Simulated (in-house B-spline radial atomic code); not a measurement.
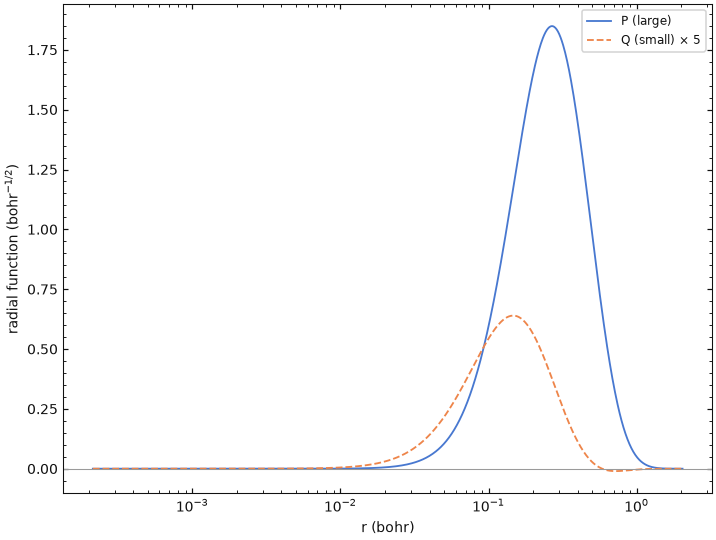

The Pu³³⁺ ion in the configuration [Kr] 4d10 4f14 5s1. Level of theory: Dirac-Coulomb PBEsol, spherical fractional occupations, Fermi nucleus, basis-set limit. Computed with an in-house B-spline radial code.

The plot shows the large and small radial components of one occupied spinor.

Which spinor (n, l, j) is it?

Answer. It is 4f5/2. The spinor has κ = 3: the large component has l = 3 and 0 radial nodes, the small one has l = 2. The small component carries 0.28 % of the norm; ⟨r⟩ = 0.324 bohr and the eigenvalue is −1369 eV. The nodes of P give n − l − 1 and its extent picks the shell; Q has as many nodes as P for κ < 0 and one more for κ > 0.

Cost: the calculation behind this took 1.1 s on one thread (processor not recorded).
